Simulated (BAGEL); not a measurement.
**doublet C3H4FO: levels of theory compared**

We compute a comparison of 6 runs (UHF/STO-3G, UHF/3-21G, ROHF/6-31G*, UHF/6-31G*, ROHF/cc-pVDZ, UHF/cc-pVDZ) of doublet C3H4FO. 

The calculation is run with BAGEL 1.2.2.

## (1) Starting point

C3H4FO has 9 atoms, charge 0, and is taken as a doublet. SMILES of the parent species: `C/C([O-])=C\F`. Geometry: relaxed at GFN2-xTB. That shape belongs to the parent species and isn't relaxed for this state.

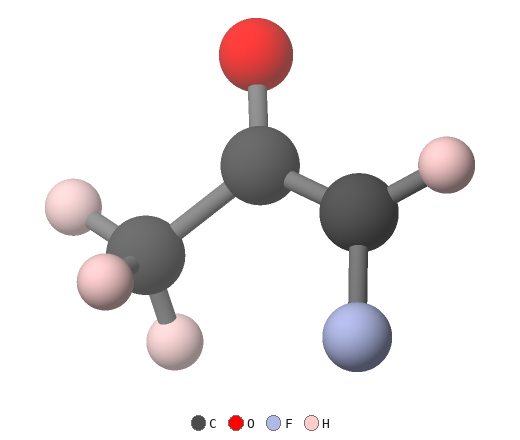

The structure, seen from a chosen angle (carbon dark grey, oxygen red, fluorine light blue, hydrogen pink).

## (2) A single-point energy at UHF/STO-3G (density fitting with qzvpp-jkfit) (run 1)

job.json reads:

```json
{ "bagel": [

{
  "title": "molecule",
  "basis": "sto-3g",
  "df_basis": "qzvpp-jkfit",
  "angstrom": true,
  "geometry": [
    { "atom": "C", "xyz": [      -0.010330,      -0.822360,      -0.765880 ] },
    { "atom": "C", "xyz": [       0.501460,      -0.012510,       0.445050 ] },
    { "atom": "O", "xyz": [       1.549860,      -0.398710,       1.043670 ] },
    { "atom": "C", "xyz": [      -0.224780,       1.076820,       0.786950 ] },
    { "atom": "F", "xyz": [      -1.385140,       1.449610,       0.073730 ] },
    { "atom": "H", "xyz": [      -1.025060,      -1.178630,      -0.585270 ] },
    { "atom": "H", "xyz": [       0.645600,      -1.675650,      -0.931410 ] },
    { "atom": "H", "xyz": [      -0.022980,      -0.200420,      -1.661720 ] },
    { "atom": "H", "xyz": [      -0.028630,       1.761850,       1.594890 ] }
  ]
},

{ "title": "uhf", "nopen": 1 },

{ "title": "print", "file": "orbitals.molden", "orbitals": true }

]}
```

Launch:

```sh
$ BAGEL_NUM_THREADS=1 BAGEL job.json > job.out
```

The program printed:

```text
* using 1 threads per process

  ===============================================================
  ===============================================================

  *** Geometry ***

  { "atom" : "C", "xyz" : [     -0.019521,     -1.554035,     -1.447303 ] },
  { "atom" : "C", "xyz" : [      0.947622,     -0.023640,      0.841023 ] },
  { "atom" : "O", "xyz" : [      2.928811,     -0.753453,      1.972250 ] },
  { "atom" : "C", "xyz" : [     -0.424773,      2.034895,      1.487120 ] },
  { "atom" : "F", "xyz" : [     -2.617535,      2.739366,      0.139330 ] },
  { "atom" : "H", "xyz" : [     -1.937083,     -2.227288,     -1.106000 ] },
  { "atom" : "H", "xyz" : [      1.220007,     -3.166520,     -1.760110 ] },
  { "atom" : "H", "xyz" : [     -0.043426,     -0.378739,     -3.140196 ] },
  { "atom" : "H", "xyz" : [     -0.054103,      3.329414,      3.013905 ] },

  Number of auxiliary basis functions:      451

  Since a DF basis is specified, we compute 2- and 3-index integrals:
    o Being stored without compression. Storage requirement is 0.003 GB

  Number of basis functions:       29
  Number of electrons      :       39

    * METHOD: MOLECULE                             0.15

  *** Open-shell HF ***

  === Nuclear Repulsion ===
   164.4126459913

      * DIIS with orbital gradients will be used.

  === UHF iteration (sto-3g) ===
      0       -286.07956284          0.05570707           0.03
      1       -286.22374790          0.04363119           0.03
      2       -286.30527964          0.02550133           0.03
      3       -286.34996176          0.00311625           0.03
      4       -286.36140560          0.00250996           0.03
      5       -286.37053400          0.00185309           0.03
      6       -286.37594521          0.00073976           0.03
      7       -286.37625600          0.00020303           0.03
      8       -286.37629776          0.00004079           0.03
      9       -286.37630272          0.00001677           0.03
     10       -286.37630361          0.00000328           0.03
     11       -286.37630378          0.00000125           0.03
     12       -286.37630385          0.00000059           0.03
     13       -286.37630387          0.00000035           0.03
     14       -286.37630388          0.00000017           0.03
     15       -286.37630388          0.00000010           0.03
     16       -286.37630388          0.00000008           0.03
     17       -286.37630388          0.00000007           0.03
     18       -286.37630388          0.00000005           0.03
     19       -286.37630388          0.00000004           0.03
     20       -286.37630388          0.00000002           0.03
     21       -286.37630388          0.00000001           0.03
    * SCF iteration converged.

    * S^2 (UHF) is 1.0440

    * Permanent dipole moment:
           (    0.173230,    -0.104641,     0.061659) a.u.

    * METHOD: UHF                                  0.71

    * METHOD: PRINT                                0.00

  ===============================================================
```

It took 0.99 s on 1 thread of Arm Neoverse V1, shared host.

## (3) The energy at UHF/3-21G (density fitting with qzvpp-jkfit) (run 2)

input.json reads:

```json
{ "bagel" : [

{
  "title" : "molecule",
  "basis" : "3-21g",
  "df_basis" : "qzvpp-jkfit",
  "angstrom" : true,
  "geometry" : [
    { "atom" : "C", "xyz" : [      -0.010330,      -0.822360,      -0.765880 ] },
    { "atom" : "C", "xyz" : [       0.501460,      -0.012510,       0.445050 ] },
    { "atom" : "O", "xyz" : [       1.549860,      -0.398710,       1.043670 ] },
    { "atom" : "C", "xyz" : [      -0.224780,       1.076820,       0.786950 ] },
    { "atom" : "F", "xyz" : [      -1.385140,       1.449610,       0.073730 ] },
    { "atom" : "H", "xyz" : [      -1.025060,      -1.178630,      -0.585270 ] },
    { "atom" : "H", "xyz" : [       0.645600,      -1.675650,      -0.931410 ] },
    { "atom" : "H", "xyz" : [      -0.022980,      -0.200420,      -1.661720 ] },
    { "atom" : "H", "xyz" : [      -0.028630,       1.761850,       1.594890 ] }
  ]
},

{ "title" : "uhf", "nopen" : 1 },

{ "title" : "print", "file" : "orbitals.molden", "orbitals" : true }

]}
```

Launch:

```sh
$ BAGEL_NUM_THREADS=1 BAGEL input.json > input.out
```

The program printed:

```text
* using 1 threads per process

  ===============================================================
  ===============================================================

  *** Geometry ***

  { "atom" : "C", "xyz" : [     -0.019521,     -1.554035,     -1.447303 ] },
  { "atom" : "C", "xyz" : [      0.947622,     -0.023640,      0.841023 ] },
  { "atom" : "O", "xyz" : [      2.928811,     -0.753453,      1.972250 ] },
  { "atom" : "C", "xyz" : [     -0.424773,      2.034895,      1.487120 ] },
  { "atom" : "F", "xyz" : [     -2.617535,      2.739366,      0.139330 ] },
  { "atom" : "H", "xyz" : [     -1.937083,     -2.227288,     -1.106000 ] },
  { "atom" : "H", "xyz" : [      1.220007,     -3.166520,     -1.760110 ] },
  { "atom" : "H", "xyz" : [     -0.043426,     -0.378739,     -3.140196 ] },
  { "atom" : "H", "xyz" : [     -0.054103,      3.329414,      3.013905 ] },

  Number of auxiliary basis functions:      451

  Since a DF basis is specified, we compute 2- and 3-index integrals:
    o Being stored without compression. Storage requirement is 0.010 GB

  Number of basis functions:       53
  Number of electrons      :       39

    * METHOD: MOLECULE                             0.15

  *** Open-shell HF ***

  === Nuclear Repulsion ===
   164.4126459913

      * DIIS with orbital gradients will be used.

  === UHF iteration (3-21g) ===
      0       -288.33559351          0.05848736           0.06
      1       -288.44140012          0.04933812           0.06
      2       -288.49503861          0.03883635           0.06
      3       -288.57352105          0.00277337           0.06
      4       -288.57834845          0.00197097           0.06
      5       -288.58229063          0.00170318           0.06
[... 19 lines of this table left out ...]
     25       -288.58994267          0.00000001           0.06
     26       -288.58994267          0.00000001           0.06
    * SCF iteration converged.

    * S^2 (UHF) is 0.9615

    * Permanent dipole moment:
           (    0.201568,    -0.139135,     0.056247) a.u.

    * METHOD: UHF                                  1.69

    * METHOD: PRINT                                0.01

  ===============================================================
```

Run time: 2 s. Hardware: 1 thread of Arm Neoverse V1, shared host.

Run 3 isn't shown in full; the table further down has it.

## (4) The energy at UHF/6-31G(d) (density fitting with qzvpp-jkfit, spherical functions) (run 4)

input.json reads:

```json
{ "bagel": [

{
  "title": "molecule",
  "basis": "6-31gs.json",
  "df_basis": "qzvpp-jkfit",
  "angstrom": "true",
  "geometry": [
    { "atom": "C", "xyz": [      -0.010330,      -0.822360,      -0.765880 ] },
    { "atom": "C", "xyz": [       0.501460,      -0.012510,       0.445050 ] },
    { "atom": "O", "xyz": [       1.549860,      -0.398710,       1.043670 ] },
    { "atom": "C", "xyz": [      -0.224780,       1.076820,       0.786950 ] },
    { "atom": "F", "xyz": [      -1.385140,       1.449610,       0.073730 ] },
    { "atom": "H", "xyz": [      -1.025060,      -1.178630,      -0.585270 ] },
    { "atom": "H", "xyz": [       0.645600,      -1.675650,      -0.931410 ] },
    { "atom": "H", "xyz": [      -0.022980,      -0.200420,      -1.661720 ] },
    { "atom": "H", "xyz": [      -0.028630,       1.761850,       1.594890 ] }
  ]
},

{ "title": "uhf", "nopen": 1 },

{ "title": "print", "file": "orbitals.molden", "orbitals": "true" }

]}
```

The basis set 6-31G* is read from a file made from the Basis Set Exchange's data (not shown).

Launch:

```sh
$ BAGEL_NUM_THREADS=1 BAGEL input.json > input.out
```

The program printed:

```text
* using 1 threads per process

  ===============================================================
  ===============================================================

  *** Geometry ***

  { "atom" : "C", "xyz" : [     -0.019521,     -1.554035,     -1.447303 ] },
  { "atom" : "C", "xyz" : [      0.947622,     -0.023640,      0.841023 ] },
  { "atom" : "O", "xyz" : [      2.928811,     -0.753453,      1.972250 ] },
  { "atom" : "C", "xyz" : [     -0.424773,      2.034895,      1.487120 ] },
  { "atom" : "F", "xyz" : [     -2.617535,      2.739366,      0.139330 ] },
  { "atom" : "H", "xyz" : [     -1.937083,     -2.227288,     -1.106000 ] },
  { "atom" : "H", "xyz" : [      1.220007,     -3.166520,     -1.760110 ] },
  { "atom" : "H", "xyz" : [     -0.043426,     -0.378739,     -3.140196 ] },
  { "atom" : "H", "xyz" : [     -0.054103,      3.329414,      3.013905 ] },

  Number of auxiliary basis functions:      451

  Since a DF basis is specified, we compute 2- and 3-index integrals:
    o Being stored without compression. Storage requirement is 0.022 GB

  Number of basis functions:       78
  Number of electrons      :       39

    * METHOD: MOLECULE                             0.20

  *** Open-shell HF ***

  === Nuclear Repulsion ===
   164.4126459913

      * DIIS with orbital gradients will be used.

  === UHF iteration (6-31gs.json) ===
      0       -289.85885566          0.04807837           0.10
      1       -289.98333838          0.04192166           0.10
      2       -290.04991097          0.03272578           0.10
      3       -290.16227122          0.00221626           0.10
      4       -290.16627430          0.00135300           0.10
      5       -290.16860702          0.00105362           0.10
[... 16 lines of this table left out ...]
     22       -290.17583754          0.00000001           0.09
     23       -290.17583754          0.00000001           0.09
    * SCF iteration converged.

    * S^2 (UHF) is 0.9385

    * Permanent dipole moment:
           (    0.288872,    -0.187474,     0.090919) a.u.

    * METHOD: UHF                                  2.45

    * METHOD: PRINT                                0.02

  ===============================================================
```

It took 2.8 s on 1 thread of Arm Neoverse V1, shared host; peak memory 0.1 GiB.

Run 5 isn't shown in full; the table further down has it.

## (5) The energy at UHF/cc-pVDZ (density fitting with qzvpp-jkfit) (run 6)

input.json reads:

```json
{ "bagel": [

{
  "title": "molecule",
  "basis": "cc-pvdz.json",
  "df_basis": "qzvpp-jkfit",
  "angstrom": "true",
  "geometry": [
    { "atom": "C", "xyz": [   -0.010330,   -0.822360,   -0.765880 ] },
    { "atom": "C", "xyz": [    0.501460,   -0.012510,    0.445050 ] },
    { "atom": "O", "xyz": [    1.549860,   -0.398710,    1.043670 ] },
    { "atom": "C", "xyz": [   -0.224780,    1.076820,    0.786950 ] },
    { "atom": "F", "xyz": [   -1.385140,    1.449610,    0.073730 ] },
    { "atom": "H", "xyz": [   -1.025060,   -1.178630,   -0.585270 ] },
    { "atom": "H", "xyz": [    0.645600,   -1.675650,   -0.931410 ] },
    { "atom": "H", "xyz": [   -0.022980,   -0.200420,   -1.661720 ] },
    { "atom": "H", "xyz": [   -0.028630,    1.761850,    1.594890 ] }
  ]
},
{ "title": "uhf", "nopen": 1 },
{ "title": "print", "file": "orbitals.molden", "orbitals": "true" }

]}
```

The basis set cc-pVDZ is read from a file made from the Basis Set Exchange's data (not shown).

Launch:

```sh
$ BAGEL_NUM_THREADS=1 BAGEL input.json > input.out
```

The program printed:

```text
* using 1 threads per process

  ===============================================================
  ===============================================================

  *** Geometry ***

  { "atom" : "C", "xyz" : [     -0.019521,     -1.554035,     -1.447303 ] },
  { "atom" : "C", "xyz" : [      0.947622,     -0.023640,      0.841023 ] },
  { "atom" : "O", "xyz" : [      2.928811,     -0.753453,      1.972250 ] },
  { "atom" : "C", "xyz" : [     -0.424773,      2.034895,      1.487120 ] },
  { "atom" : "F", "xyz" : [     -2.617535,      2.739366,      0.139330 ] },
  { "atom" : "H", "xyz" : [     -1.937083,     -2.227288,     -1.106000 ] },
  { "atom" : "H", "xyz" : [      1.220007,     -3.166520,     -1.760110 ] },
  { "atom" : "H", "xyz" : [     -0.043426,     -0.378739,     -3.140196 ] },
  { "atom" : "H", "xyz" : [     -0.054103,      3.329414,      3.013905 ] },

  Number of auxiliary basis functions:      451

  Since a DF basis is specified, we compute 2- and 3-index integrals:
    o Being stored without compression. Storage requirement is 0.029 GB

  Number of basis functions:       90
  Number of electrons      :       39

    * METHOD: MOLECULE                             0.22

  *** Open-shell HF ***

  === Nuclear Repulsion ===
   164.4126459913

      * DIIS with orbital gradients will be used.

  === UHF iteration (cc-pvdz.json) ===
      0       -289.88711969          0.03394658           0.12
      1       -290.02791543          0.02992504           0.12
      2       -290.08898535          0.02204975           0.11
      3       -290.18594695          0.00220397           0.11
      4       -290.18994002          0.00118536           0.11
      5       -290.19225412          0.00087961           0.11
[... 15 lines of this table left out ...]
     21       -290.19919764          0.00000002           0.11
     22       -290.19919764          0.00000001           0.12
    * SCF iteration converged.

    * S^2 (UHF) is 0.9367

    * Permanent dipole moment:
           (    0.249753,    -0.160267,     0.080520) a.u.

    * METHOD: UHF                                  2.79

    * METHOD: PRINT                                0.02

  ===============================================================
```

Wall time 3.3 s (1 thread of Arm Neoverse V1, shared host); peak memory 0.12 GiB.

## (6) Overview of the runs

| run | level | energy (Eh) | dipole moment (D) | ⟨S²⟩ | wall time |
| --- | --- | --- | --- | --- | --- |
| 1 | UHF/STO-3G (density fitting with qzvpp-jkfit) | -286.376304 | 0.54 | 1.044 | 0.99 s |
| 2 | UHF/3-21G (density fitting with qzvpp-jkfit) | -288.589943 | 0.64 | 0.962 | 2 s |
| 3 | ROHF/6-31G* (density fitting with qzvpp-jkfit, spherical functions) | -290.155088 | 1.94 | 0.750 | 2.5 s |
| 4 | UHF/6-31G* (density fitting with qzvpp-jkfit, spherical functions) | -290.175838 | 0.91 | 0.939 | 2.8 s |
| 5 | ROHF/cc-pVDZ (density fitting with qzvpp-jkfit) | -290.178363 | 1.80 | 0.750 | 2.8 s |
| 6 | UHF/cc-pVDZ (density fitting with qzvpp-jkfit) | -290.199198 | 0.78 | 0.937 | 3.3 s |

## (7) Results

| quantity | value |
| --- | --- |
| run 6: total energy | -290.19920 Eh |
| run 6: dipole moment | 0.78 D |
| run 6: ⟨S²⟩ | 0.937 |

What this shows: The dipole moment (its size) runs from 0.54 D (UHF/STO-3G) to 1.94 D (ROHF/6-31G*). The two ends differ in method and basis. In run 1 the basis is minimal, so the values are rough. Spin contamination of the reference: run 1 ⟨S²⟩ = 1.04, run 2 ⟨S²⟩ = 0.96, run 4 ⟨S²⟩ = 0.94, run 6 ⟨S²⟩ = 0.94. All runs together took 14 s, the longest 3.3 s.
